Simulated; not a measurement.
```json
{"atom": "Al", "x (Å)": "0.0417", "y (Å)": "0.2222", "z (Å)": "0.1437"}
{"atom": "C", "x (Å)": "0.0189", "y (Å)": "0.1496", "z (Å)": "2.1035"}
{"atom": "H", "x (Å)": "-0.9421", "y (Å)": "-0.2270", "z (Å)": "2.4947"}
{"atom": "H", "x (Å)": "0.8501", "y (Å)": "-0.4739", "z (Å)": "2.4752"}
{"atom": "H", "x (Å)": "0.1670", "y (Å)": "1.1506", "z (Å)": "2.5411"}
{"atom": "Cl", "x (Å)": "1.8398", "y (Å)": "0.1681", "z (Å)": "-0.9321"}
{"atom": "F", "x (Å)": "-1.3550", "y (Å)": "0.4938", "z (Å)": "-0.7174"}
{"atom": "F", "x (Å)": "-0.3273", "y (Å)": "-2.5193", "z (Å)": "0.9355"}
{"atom": "H", "x (Å)": "-0.2560", "y (Å)": "-2.1239", "z (Å)": "1.7710"}
```

Not at a stationary point (largest force 0.5 eV/Å).

Computed with an electronic-structure code, RKS B3LYP-D4/def2-SVP.

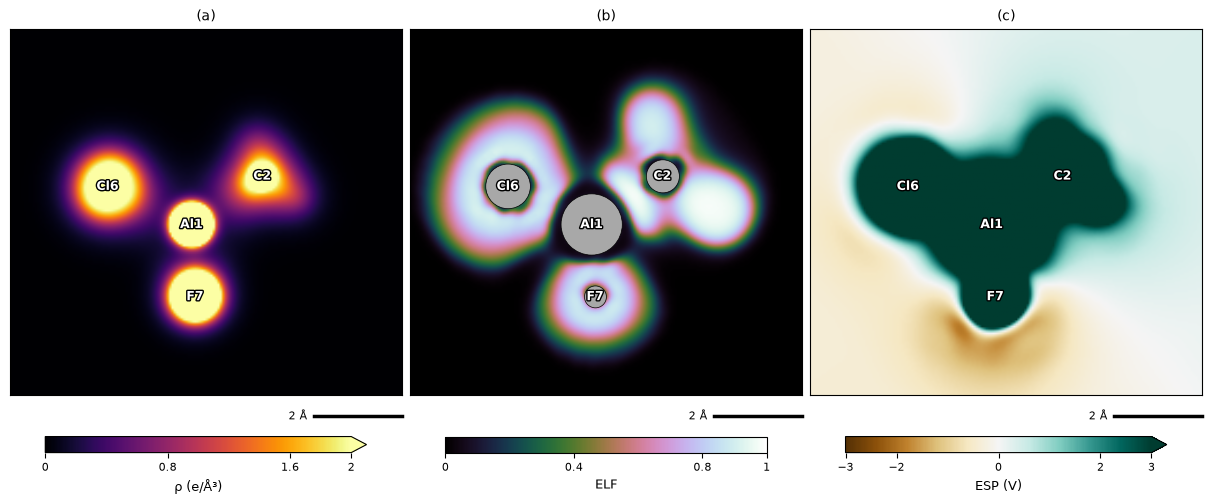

CH₃AlClF···HF. (a) electron density; (b) ELF; (c) electrostatic potential on the plane of atoms C2, Al1 and Cl6. Grey discs cover the atomic cores in the ELF map.

Q: What does the map show?

A: Atoms in the plane: Al, C, Cl and F.
Al–F (1.66 Å): ρ is about 0.8 e/Å³ halfway; the ELF peaks at about 0.85 in the valence shell of F, 0.6 Å from its nucleus, and is about 0.30 at the midpoint.
C–Al (1.96 Å): the density is about 0.72 e/Å³ at the midpoint; the ELF peaks at about 1 between the atoms (a polar covalent bond).
Al–Cl (2.10 Å): ρ at the midpoint is about 0.71 e/Å³; the ELF peaks at about 0.90 in the valence shell of Cl, 0.9 Å from its nucleus, and is about 0.80 at the midpoint.
The ELF also peaks beside F7 and Cl6, away from the bonds: lone-pair regions.
Outside the dense part of the complex the potential is most negative (−1.9 V) near F7.

The B3LYP-D4/def2-SVP relaxation behind this (9 atoms in its input) took 26 s of wall time on 2 threads of Intel Xeon Platinum 8259CL (Skylake/Cascade Lake), with a peak memory of 0.23 GiB. Command: `dft run input.yaml --threads 2 --pin off --max-ram 3072MiB --backend cpu --events-out ev --progress --plain --runs-dir out`. The host was shared, and the program was a development build.
